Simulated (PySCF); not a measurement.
**One shape, several levels: singlet CaBr+**

Wanted: a comparison of 4 runs (HF/STO-3G, HF/3-21G, B3LYP/6-31G*, SCS-MP2/cc-pVTZ) of singlet CaBr+. Input form: a Python script.

The calculation is run with PySCF 2.14.0.

1 further run of the same task is left out (set aside as unsound or not needed).

### Step 1. The molecule

The species is CaBr+ (2 atoms), meant as a singlet with charge +1. As SMILES of the parent species, `[Ca][Br]`. Geometry: a GFN2-xTB relaxation, a rough one for these elements and not checked as a minimum. That shape belongs to the parent species and isn't relaxed for this state.

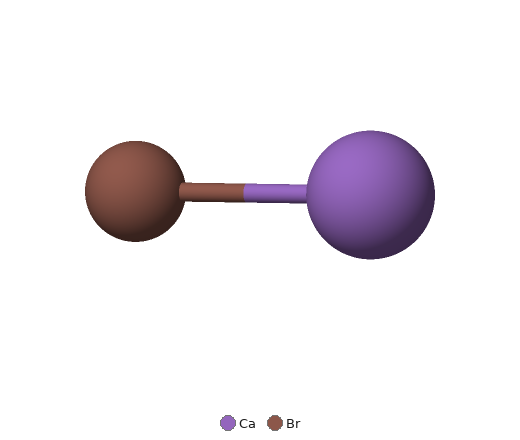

The structure, seen from a chosen angle (calcium purple, bromine brown).

### Step 2. A single-point energy at HF/STO-3G (run 1)

Contents of calc.py:

```python
from pyscf import gto

molecule = gto.M(
    atom='''
Ca     0.000000     0.000000     0.000000
Br     0.000000     0.000000     4.975101
''',
    basis='sto-3g',
    spin=0,
    charge=1,
    verbose=4,
    unit='bohr',
    max_memory=1860,
)

mf = molecule.RHF()
mf.conv_tol = 1e-10
mf.kernel()
if not mf.converged:
    mf = mf.newton().run(mf.mo_coeff, mf.mo_occ)

energy = mf.e_tot
print(f'total energy: {energy:.8f} hartree')
```

Launch:

```bash
$ OMP_NUM_THREADS=1 python calc.py
```

Log:

```text
PySCF version 2.14.0

[INPUT] num. atoms = 2
[INPUT] num. electrons = 54
[INPUT] charge = 1
[INPUT] spin (= nelec alpha-beta = 2S) = 0
[INPUT] symmetry False subgroup None
[INPUT] Mole.unit = bohr
[INPUT] Symbol           X                Y                Z      unit          X                Y                Z       unit  Magmom
[INPUT]  1 Ca     0.000000000000   0.000000000000   0.000000000000 AA    0.000000000000   0.000000000000   0.000000000000 Bohr   0.0
[INPUT]  2 Br     0.000000000000   0.000000000000   2.632710071225 AA    0.000000000000   0.000000000000   4.975101000000 Bohr   0.0

nuclear repulsion = 140.700661152407
number of shells = 15
number of NR pGTOs = 93
number of NR cGTOs = 31
basis = sto-3g
ecp = {}

******** <class 'pyscf.scf.hf.RHF'> ********
method = RHF
initial guess = minao
damping factor = 0
level_shift factor = 0
DIIS = <class 'pyscf.scf.diis.CDIIS'>
diis_start_cycle = 1
diis_space = 8
diis_damp = 0
SCF conv_tol = 1e-10
SCF conv_tol_grad = None
SCF max_cycles = 50
direct_scf = True
direct_scf_tol = 1e-13
Set gradient conv threshold to 1e-05
Initial guess from minao.
init E= -3210.4357562278
  HOMO = -0.626708614705189  LUMO = -0.205846430834338  gap/eV = 11.45224
cycle= 1 E= -3214.44883539572  delta_E= -4.01  |g|= 0.252  |ddm|=  2.5
  HOMO = -0.340495103040215  LUMO = -0.200447034682093  gap/eV = 3.81090
cycle= 2 E= -3214.52235850006  delta_E= -0.0735  |g|= 0.0478  |ddm|=  1.3
  HOMO = -0.445235338874158  LUMO = -0.168143564177263  gap/eV = 7.54005
cycle= 3 E= -3214.52432935368  delta_E= -0.00197  |g|= 0.0126  |ddm|= 0.166
  HOMO = -0.447116756594188  LUMO = -0.166925281307781  gap/eV = 7.62440
cycle= 4 E= -3214.52451739823  delta_E= -0.000188  |g|= 0.00278  |ddm|= 0.0643
  HOMO = -0.446611306995983  LUMO = -0.167417864948131  gap/eV = 7.59724
cycle= 5 E= -3214.52452986489  delta_E= -1.25e-05  |g|= 0.000896  |ddm|= 0.0136
  HOMO = -0.44671366147703  LUMO = -0.167401224529098  gap/eV = 7.60048
cycle= 6 E= -3214.52453206016  delta_E= -2.2e-06  |g|= 0.000232  |ddm|= 0.00765
  HOMO = -0.446964293421925  LUMO = -0.167375345948729  gap/eV = 7.60800
cycle= 7 E= -3214.52453221802  delta_E= -1.58e-07  |g|= 2.46e-05  |ddm|= 0.00232
  HOMO = -0.446993835482904  LUMO = -0.167369958430959  gap/eV = 7.60895
cycle= 8 E= -3214.52453221917  delta_E= -1.16e-09  |g|= 1.64e-06  |ddm|= 0.000185
  HOMO = -0.446993261043863  LUMO = -0.167370305384771  gap/eV = 7.60893
cycle= 9 E= -3214.52453221917  delta_E= -2.27e-12  |g|= 8.43e-08  |ddm|= 6.03e-06
  HOMO = -0.446993251181001  LUMO = -0.167370304866515  gap/eV = 7.60893
Extra cycle  E= -3214.52453221917  delta_E= 1.36e-12  |g|= 1.9e-08  |ddm|= 1.67e-07
converged SCF energy = -3214.52453221917
total energy: -3214.52453222 hartree
```

Wall time 2 s (1 thread of Intel Xeon at 2.70GHz, shared host); peak memory 0.12 GiB.

### Step 3. A single-point energy at HF/3-21G (run 2)

Contents of input.py:

```python
from pyscf import gto, scf

molecule = gto.M(
    atom='''
Ca     0.000000     0.000000     0.000000
Br     0.000000     0.000000     4.975101
''',
    max_memory=1860,
    charge=1,
    basis='3-21g',
    verbose=3,
    unit='bohr',
)

hf = scf.RHF(molecule)
hf.conv_tol = 1e-10
hf.kernel()
if not hf.converged:
    hf = hf.newton().run(hf.mo_coeff, hf.mo_occ)

e_tot = hf.e_tot
print('Final energy', e_tot)
```

Launch:

```bash
$ OMP_NUM_THREADS=1 python input.py
```

Log:

```text
converged SCF energy = -3233.29702614963
Final energy -3233.2970261496293
```

It took 1.6 s on 1 thread of Intel Xeon at 2.70GHz, shared host; peak memory 0.1 GiB.

Run 3 isn't shown in full; the table further down has it.

### Step 4. A single-point energy at SCS-MP2/cc-pVTZ (run 4)

Contents of run.py:

```python
from pyscf import gto, mp

mol = gto.M(
    atom='''
Ca     0.000000     0.000000     0.000000
Br     0.000000     0.000000     4.975101
''',
    spin=0,
    max_memory=1860,
    basis='cc-pvtz',
    unit='bohr',
    verbose=3,
    charge=1,
)

hf = mol.RHF()
hf.conv_tol = 1e-10
hf.kernel()
if not hf.converged:
    hf = hf.newton().run(hf.mo_coeff, hf.mo_occ)

pt = mp.MP2(hf, frozen=14).run()
e_tot = hf.e_tot + 1.2 * pt.e_corr_os + pt.e_corr_ss / 3
print('E = %.10f Eh' % e_tot)
```

Launch:

```bash
$ OMP_NUM_THREADS=1 python run.py
```

Log:

```text
converged SCF energy = -3249.11039896866
E(RMP2) = -3249.49795822242  E_corr = -0.387559253764372
E(SCS-RMP2) = -3249.47542904196  E_corr = -0.365030073309184
E = -3249.4754290420 Eh
```

It took 7.2 s on 1 thread of Intel Xeon at 2.70GHz, shared host; peak memory 0.2 GiB.

### Step 5. All runs side by side

| run | level | integration grid | frozen core orbitals | energy (Eh) | HOMO energy (eV) | LUMO energy (eV) | HOMO–LUMO gap (eV) | wall time |
| --- | --- | --- | --- | --- | --- | --- | --- | --- |
| 1 | HF/STO-3G | – | – | -3214.524532 | -12.16 | -4.55 | 7.61 | 2 s |
| 2 | HF/3-21G | – | – | -3233.297026 | -13.79 | -6.16 | 7.63 | 1.6 s |
| 3 | B3LYP/6-31G* (spherical functions) | 5 | – | -3251.245177 | -11.34 | -8.28 | 3.06 | 8.7 s |
| 4 | SCS-MP2/cc-pVTZ | – | 14 | -3249.475429 | -14.40 | -5.62 | 8.78 | 7.2 s |

### Step 6. Summary of results

| quantity | value |
| --- | --- |
| run 4: total energy | -3249.47543 Eh |
| run 4: HOMO energy (Hartree–Fock orbitals) | -14.40 eV |
| run 4: LUMO energy (Hartree–Fock orbitals) | -5.62 eV |
| run 4: HOMO–LUMO gap (Hartree–Fock orbitals) | 8.78 eV |
| run 4: correlation energy (14 core orbitals frozen) | -365.0 mEh |

In words: Over runs 1, 2, 3 the HOMO–LUMO gap runs from 3.06 eV (B3LYP/6-31G*) to 7.63 eV (HF/3-21G). The two ends differ in method and basis. In run 1 the basis is minimal, so the values are rough. All runs together took 20 s, the longest 8.7 s.
